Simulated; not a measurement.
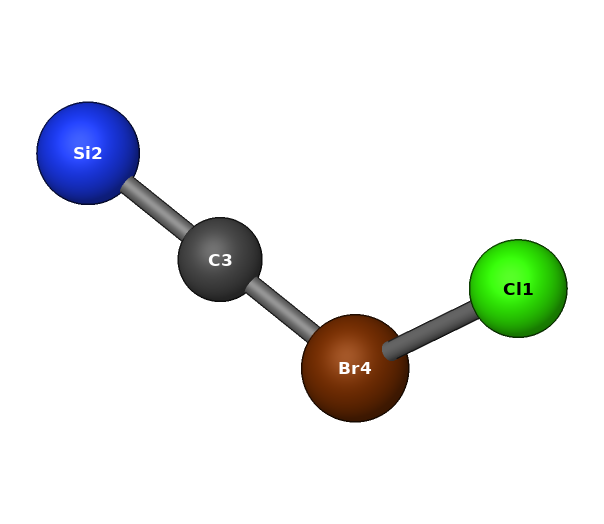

The questions are on Mulliken charges. Computed geometry: PBE-D4/def2-SVP optimisation. No frequency run is at hand to confirm it as a minimum. Method: RKS PBE-D4/def2-SVP.

**Which atom carries the highest charge (most positive or least negative)?**

Br4 (0.34 e).

**And the lowest?**

C3 (−0.28 e).

List the Mulliken charges.

| atom | value (e) |
| --- | --- |
| Cl1 | −0.24 |
| Si2 | 0.18 |
| C3 | −0.28 |
| Br4 | 0.34 |

Mulliken values depend strongly on the basis set and can even reverse the polarity of a bond.

Timing: the run behind this (4 atoms in its input) took 13 s of wall time on 2 threads of Arm Neoverse V1. The host was shared, so the time is rough. The program was a development build.
